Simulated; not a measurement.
Single-point calculation, with input and output: RaSe

The run: single-point calculation of RaSe (slab, 6 atoms in the cell). Method and program: DFT, revPBE, dispersion d3bj, plane waves, PAW, no spin polarisation.

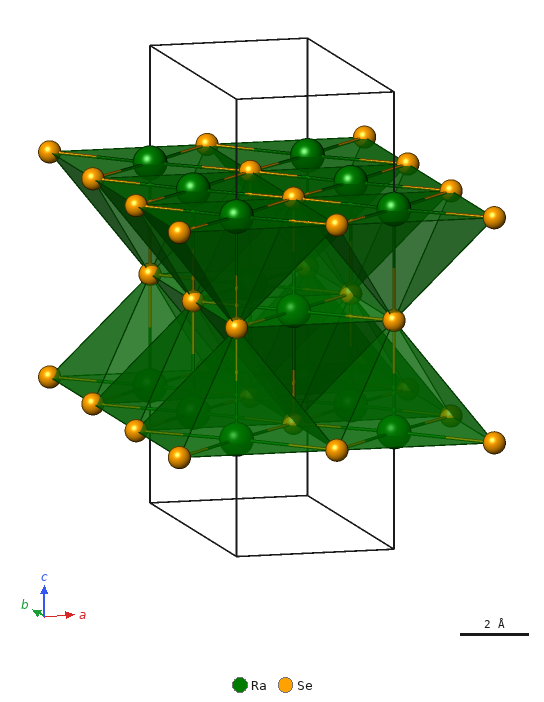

*The structure as given in the input (polyhedral view of the 1 × 2 repeat of the cell, with the vacuum cut short, seen slightly off an axis; polyhedra are completed across the faces of the cell).*

## The input
```yaml
crystal:
  lattice:
    - [4.8492244527, 0.0, 0.0]
    - [0.0, 4.8492244527, 0.0]
    - [0.0, 0.0, 21.857838988]
  atoms:
    - { symbol: Ra, position: [0.0, 0.0, 0.3463898279] }
    - { symbol: Se, position: [0.5, 0.5, 0.3448102259] }
    - { symbol: Ra, position: [0.5, 0.5, 0.4999975476] }
    - { symbol: Se, position: [0.0, 0.0, 0.5000026595] }
    - { symbol: Ra, position: [0.0, 0.0, 0.6536076083] }
    - { symbol: Se, position: [0.5, 0.5, 0.6551921307] }
basis:
  ecutrho_ratio: 5
kpoints:
  mp_grid: { grid: [6, 6, 1] }
hamiltonian:
  xc: revpbe
  dispersion: d3bj
scf:
  occupations: { method: gaussian, width: 0.05 }
output:
  forces: true
  eigenvalues: true
efield:
  axis: 3
  dipole_correction: true
  ramp_width: 0.04
accuracy: medium
```

Command:
```bash
dft run input.yaml --threads 2 --pin off --max-ram 5632MiB --backend cpu --events-out ev --progress --plain --runs-dir out
```

## What the program printed
```
Engine: dft, aarch64-unknown-linux-gnu
Pseudopotentials: kind: paw
Pseudopotential: Ra, paw, valence charge 20, recommended cutoff 540 eV (normal), Ra.paw
Pseudopotential: Se, paw, valence charge 16, recommended cutoff 420 eV (normal), Se.paw
Functional definition: revPBE
  parameter kappa = 1.245
  parameter beta = 0.06672455060314922
  exchange = pbe_x(kappa = kappa, mu = beta*pi^2/3)
  correlation = pbe_c(beta = beta)
Crystal: 6 atoms, lattice volume = 513.987 Å³
Basis set: ecut = 540 eV, 14631 PW (Γ), exchange–correlation on 90×90×384 points (8 copies of the dense FFT grid, shifted against one another)
Bands: 65, of which v1, the nominal top of the filled ones, is band 54 counted from 1 (53 counted from 0)
Symmetry: 8 space group operations
Space group: P4mm (ITA 99), of the structure as read, at distance tolerance 8.0e-5 Å
k-points: 10 of 36
Non-local potential: Ra, projectors of the file, l = 0: 3, l = 1: 3, l = 2: 3, l = 3: 3
Non-local potential: Se, projectors of the file, l = 0: 2, l = 1: 2, l = 2: 3, l = 3: 1
PAW form: soft (Blöchl's): semilocal exchange-correlation on the pseudo side does not see the compensation charge
PAW frozen core: Ra, regenerated for the run's functional, and the local potential with it (the file was generated under x = pbe(κ = 0.804, μ = 0.2195149727645171), c = pbe(β = 0.06672455060314922))
PAW frozen core: Se, regenerated for the run's functional, and the local potential with it (the file was generated under x = pbe(κ = 0.804, μ = 0.2195149727645171), c = pbe(β = 0.06672455060314922))
PAW one-centre angular grid: Ra, 590 points (default); XC on 64 Gauss nodes
PAW one-centre angular grid: Se, 590 points (default); XC on 64 Gauss nodes
Initial density: superposition of atomic densities (neutral atoms: chi_scale 0, normalization atom)
Initial wavefunctions: pseudopotential atomic-orbital guess
Functional: x = revpbe(κ = 1.245, μ = 0.2195149727645171), c = pbe(β = 0.06672455060314922)
SCF iter   1: F=—  HF=-62547.817905 eV  |F-HF|=—  |Δ(HF+E_count)|=         —  Δρ=2.14e-2  dr2=7.42e0  ethr=3.10e-3  p=-0.000 e·Å  D=-9.17e-10 V/Å  ΔV_dip=0.00 eV  dr2_dipole=7.13e-8  V_vac-E_F(+/−)=6.23/6.23 eV  ⟨swp⟩=13.5  Hψ=3413  notcnv=0  defer=1
efield: sawtooth ramp at fractional position 0.9800 (placed from the atoms, in the widest stretch of the axis that holds none; the zero of the levels goes with the place), width 0.0400; the density the first Hamiltonian is built on has a dipole p = -0.000 e·Å; the dipole correction subtracts the counter field D = -9.17e-10 V/Å, which shifts the + side's vacuum level by +0.00 eV against the − side's; the planar-averaged density in the ramp window peaks in size at 8.1e-7 e/Å³
preconditioner: auto → Resta (q_TF=auto, 2.104 Å⁻¹)  ε∞=1.9  [insulator: Δε(μ)=3.042 eV  Ē_g=11.277 eV  σ=0.050 eV  W_gap=1.00  n_scr=86 (ndim 8)  ℏωp=10.6 eV  f_vac=0.489  D(μ)=0.00/eV (n_scr^D=0)  ε∞_Penn≈1.9  vacuum switching on, ρ_ref=9.2e-3 e/Å³]
SCF iter   2: F=—  HF=-62545.733711 eV  |F-HF|=—  |Δ(HF+E_count)|=    2.08e0  Δρ=8.10e-3  dr2=5.71e-1  ethr=3.10e-3  p=-0.000 e·Å  D=-6.53e-5 V/Å  ΔV_dip=0.00 eV  dr2_dipole=2.52e-8  V_vac-E_F(+/−)=4.07/4.07 eV  ⟨swp⟩=3.7  Hψ=1114  notcnv=0  defer=42
SCF iter   3: F=—  HF=-62545.723598 eV  |F-HF|=—  |Δ(HF+E_count)|=   1.01e-2  Δρ=3.83e-3  dr2=1.14e-1  ethr=5.29e-4  p=-0.000 e·Å  D=-1.76e-5 V/Å  ΔV_dip=0.00 eV  dr2_dipole=1.43e-8  V_vac-E_F(+/−)=3.41/3.41 eV  ⟨swp⟩=4.1  Hψ=1149  notcnv=0  defer=42
SCF iter   4: F=—  HF=-62545.773411 eV  |F-HF|=—  |Δ(HF+E_count)|=   4.98e-2  Δρ=1.23e-3  dr2=8.85e-3  ethr=1.06e-4  p=-0.000 e·Å  D=-6.57e-5 V/Å  ΔV_dip=0.00 eV  dr2_dipole=2.99e-8  V_vac-E_F(+/−)=2.98/2.98 eV  ⟨swp⟩=4.4  Hψ=986  notcnv=0  defer=47
SCF iter   5: F=—  HF=-62545.783779 eV  |F-HF|=—  |Δ(HF+E_count)|=   1.04e-2  Δρ=2.36e-4  dr2=3.82e-4  ethr=8.20e-6  p=-0.000 e·Å  D=-4.51e-6 V/Å  ΔV_dip=0.00 eV  dr2_dipole=4.81e-8  V_vac-E_F(+/−)=2.90/2.90 eV  ⟨swp⟩=3.4  Hψ=1152  notcnv=0  defer=44
SCF iter   6: F=—  HF=-62545.784660 eV  |F-HF|=—  |Δ(HF+E_count)|=   8.81e-4  Δρ=9.13e-5  dr2=5.85e-5  ethr=3.54e-7  p=-0.000 e·Å  D=-1.01e-4 V/Å  ΔV_dip=0.00 eV  dr2_dipole=1.63e-7  V_vac-E_F(+/−)=2.90/2.89 eV  ⟨swp⟩=2.0  Hψ=1011  notcnv=0  defer=44
SCF iter   7: F=—  HF=-62545.784619 eV  |F-HF|=—  |Δ(HF+E_count)|=   4.03e-5  Δρ=2.61e-5  dr2=6.43e-6  ethr=5.42e-8  p=0.000 e·Å  D=1.29e-5 V/Å  ΔV_dip=-0.00 eV  dr2_dipole=1.13e-7  V_vac-E_F(+/−)=2.89/2.89 eV  ⟨swp⟩=2.0  Hψ=1030  notcnv=0  defer=44
SCF iter   8: F=—  HF=-62545.784631 eV  |F-HF|=—  |Δ(HF+E_count)|=   1.18e-5  Δρ=9.09e-6  dr2=7.36e-7  ethr=5.95e-9  p=-0.000 e·Å  D=-1.02e-4 V/Å  ΔV_dip=0.00 eV  dr2_dipole=1.74e-7  V_vac-E_F(+/−)=2.89/2.89 eV  ⟨swp⟩=3.0  Hψ=1325  notcnv=0  defer=44
SCF iter   9: F=—  HF=-62545.784632 eV  |F-HF|=—  |Δ(HF+E_count)|=   1.02e-6  Δρ=4.18e-6  dr2=4.24e-7  ethr=9.26e-11  p=0.000 e·Å  D=3.26e-5 V/Å  ΔV_dip=-0.00 eV  dr2_dipole=2.21e-7  V_vac-E_F(+/−)=2.89/2.89 eV  ⟨swp⟩=17.8  Hψ=4044  notcnv=0
SCF iter  10: F=-62545.784632 eV  HF=-62545.784632 eV  |F-HF|=2.13e-8  |Δ(HF+E_count)|=   8.12e-9  Δρ=1.70e-6  dr2=2.35e-8  ethr=9.26e-11  p=-0.000 e·Å  D=-4.92e-5 V/Å  ΔV_dip=0.00 eV  dr2_dipole=4.90e-9  V_vac-E_F(+/−)=2.89/2.89 eV  ⟨swp⟩=5.0  Hψ=2534  notcnv=0
SCF 1 converged in 10 iterations: F = -62545.784632 eV  dr2 = 2.35e-8
  greatest PAW one-centre occupation: 1.000 electrons in one spin orbital (limit 2), on the Se atom at site 1 (counted from 0), in its partial waves of l = 2
```

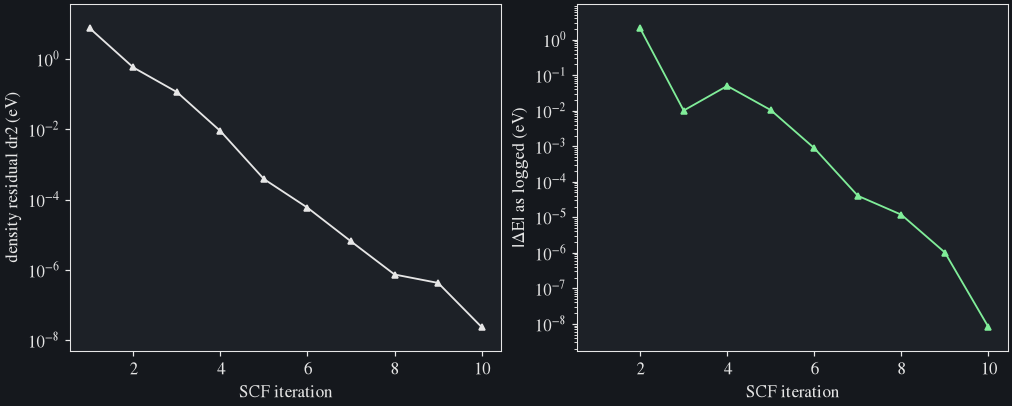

*Convergence of the self-consistent field: density residual dr2 and size of the energy change against the SCF iteration.*

The residual falls at every step.

```
SCF converged after 10 iterations
Free energy (F): -62545.784632 eV
Harris-Foulkes:  -62545.784632 eV  (|F-HF|=2.13e-8)
Internal energy: -62545.784632 eV  (E = F + TS)
E sigma→0 (E₀):  -62545.784632 eV
Fermi energy:    2.512100 eV
Dipole field:    D = 0.000010 V/Å  (p = 0.000027 e·Å, saw-weighted, corrected)
Work function:   Φ+ = 2.8913 eV   Φ− = 2.8915 eV
Levels:          The Fermi level and band energies are counted from a zero that moves with the ramp; work functions are not
--- Per-component energies (eV) ---
  E_band       = -3530.265966
  E_kinetic    = 1331.408684
  E_local      = -67836.424119  (includes V_loc(G=0)·N_el)
  E_nonlocal   = -338.695847
  E_hartree    = 32398.502866
  E_xc         = -2112.408435
  E_vxc        = -880.731181  (∫ρ·V_xc dr)
  E_paw        = -40066.389733  (= ΣΔE_a)
  E_vpaw       = -602.833300  (= ΣTr[D̂ρ^β])
  E_aug_tail   = 0.002421  (compensation charges beyond the density's cutoff)
  E_efield     = 0.000000  (sawtooth field / dipole correction)
  E_vefield    = 0.000000  (∫n·V_field dr)
  E_ewald      = 14080.914464
  E_disp       = -2.099664  (pairwise vdW)
  E_core_change = -0.595270  (= ΣΔE_core)
  E_smearing   = -0.000000  (= −TS)
  E_closure    = 0.000000  (closes the sum)
  Σ components = -62545.784632   (vs F -62545.784632, Δ=0.00e0)
--- Forces (eV/Å), atoms counted from 1 ---
  atom   1  Ra     0.00000000     0.00000000     0.02630459
  atom   2  Se    -0.00000000     0.00000000     0.06594340
  atom   3  Ra    -0.00000000     0.00000000     0.00055067
  atom   4  Se    -0.00000000     0.00000000    -0.00057385
  atom   5  Ra    -0.00000000     0.00000000    -0.02573469
  atom   6  Se     0.00000000     0.00000000    -0.06649065
  max |Σ_I F_I| component: 5.50e-7 eV/Å
--- Band table (eV; the first three rows and the last of 10) ---
  k-point 0: bands = ["-61.5194", "-61.5185", "-61.5155", "-61.5155", "-61.5146", "-61.5146", "-61.4873", "-61.4864", "-61.4789", "-61.4781", "-61.0680", "-61.0611", "-61.0583", "-61.0583", "-61.0470", "-44.1689", "-44.1632", "-44.1632", "-44.1586", "-44.1558", "-43.8361", "-43.8352", "-43.8331", "-43.8323", "-43.8291", "-43.8286", "-43.8286", "-43.8283", "-43.8278", "-43.8278", "-27.4609", "-27.4601", "-27.0487", "-9.9669", "-9.5564", "-9.3406", "-9.1350", "-9.1350", "-9.1213", "-9.1213", "-9.0925", "-8.8227", "-8.8162", "-8.8162", "-8.3797", "0.2709", "0.5972", "0.9920", "0.9920", "1.1633", "1.3115", "1.3115", "1.3566", "1.3566", "3.6669", "3.6810", "4.1811", "4.3411", "4.8486", "4.8787", "5.4075", "5.5481", "5.5481", "5.6214", "6.1131"]
  k-point 1: bands = ["-61.5194", "-61.5185", "-61.5155", "-61.5155", "-61.5146", "-61.5146", "-61.4873", "-61.4864", "-61.4789", "-61.4781", "-61.0680", "-61.0611", "-61.0583", "-61.0583", "-61.0470", "-44.1689", "-44.1632", "-44.1632", "-44.1586", "-44.1558", "-43.8361", "-43.8352", "-43.8331", "-43.8323", "-43.8291", "-43.8286", "-43.8286", "-43.8283", "-43.8278", "-43.8278", "-27.4597", "-27.4589", "-27.0475", "-10.0709", "-9.7588", "-9.5853", "-9.3885", "-9.1195", "-9.1089", "-9.0580", "-8.9603", "-8.8055", "-8.6024", "-8.4621", "-8.2549", "0.1856", "0.3369", "0.7782", "0.7988", "0.8489", "0.9041", "1.0853", "1.1267", "1.1436", "4.0911", "4.1476", "4.5218", "4.6904", "5.1826", "5.3781", "5.4673", "5.6819", "5.9261", "5.9687", "6.5767"]
  k-point 2: bands = ["-61.5194", "-61.5185", "-61.5155", "-61.5155", "-61.5146", "-61.5146", "-61.4872", "-61.4864", "-61.4789", "-61.4781", "-61.0680", "-61.0611", "-61.0583", "-61.0583", "-61.0470", "-44.1689", "-44.1632", "-44.1632", "-44.1586", "-44.1558", "-43.8361", "-43.8352", "-43.8331", "-43.8323", "-43.8291", "-43.8286", "-43.8286", "-43.8283", "-43.8278", "-43.8278", "-27.4573", "-27.4565", "-27.0450", "-10.2561", "-10.0389", "-9.9216", "-9.3707", "-9.1364", "-9.0880", "-9.0837", "-8.8734", "-8.7840", "-8.2119", "-8.1355", "-8.0041", "-0.2634", "-0.1544", "0.1442", "0.4096", "0.5266", "0.7027", "0.7092", "0.7419", "1.0849", "4.7292", "5.0082", "5.2755", "5.4466", "5.7807", "5.9477", "6.0770", "6.0938", "6.6126", "6.6685", "6.7746"]
  k-point 9: bands = ["-61.5194", "-61.5185", "-61.5155", "-61.5155", "-61.5146", "-61.5146", "-61.4872", "-61.4864", "-61.4789", "-61.4781", "-61.0680", "-61.0611", "-61.0583", "-61.0583", "-61.0470", "-44.1689", "-44.1632", "-44.1632", "-44.1586", "-44.1558", "-43.8361", "-43.8352", "-43.8331", "-43.8323", "-43.8291", "-43.8286", "-43.8286", "-43.8283", "-43.8278", "-43.8278", "-27.4516", "-27.4507", "-27.0390", "-9.9133", "-9.4469", "-9.3470", "-9.3470", "-9.3372", "-9.3175", "-9.3175", "-9.0341", "-9.0100", "-9.0100", "-8.7880", "-8.3550", "0.4055", "0.7789", "0.7789", "0.7859", "1.0745", "1.0745", "1.1722", "1.1722", "1.3416", "3.9599", "3.9599", "5.1682", "5.1682", "5.7022", "6.3800", "6.6290", "6.7461", "6.7461", "6.9564", "7.2253"]
```

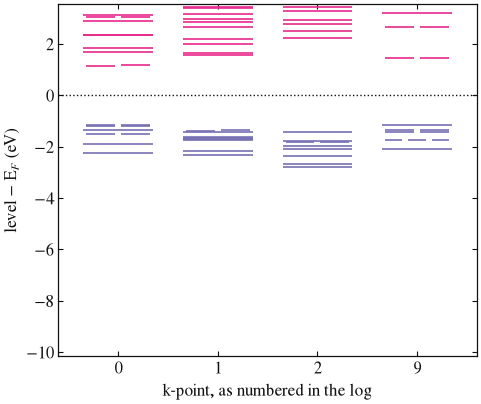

*Kohn–Sham levels near the Fermi level (dotted) at the few k-points that the log prints; levels within 0.02 eV of each other stand side by side.*

Among these points the highest filled and lowest empty levels are 2.31 eV apart, which is the gap on the mesh.

## Results in brief

| quantity | value |
| --- | --- |
| outcome | converged |
| electrons treated | 108 |
| free energy | −62545.7846 eV |
| Fermi energy | 2.512 eV |
| gap on the k-point mesh | 2.31 eV |
| largest force (length of the vector) | 0.066 eV/Å |
| hardware | 2 threads of Arm Neoverse V1, 24 GiB of memory available, shared host |
| wall time | 42 s (CPU time 83 s) |
| peak memory | 1.6 GiB |

## Notes

Settings noted for this run: hamiltonian.dispersion set to d3bj; accuracy set to medium; hamiltonian.xc set to revpbe (from pbe); basis.ecutwfc removed. Spin–orbit coupling is left out, which matters for Ra.
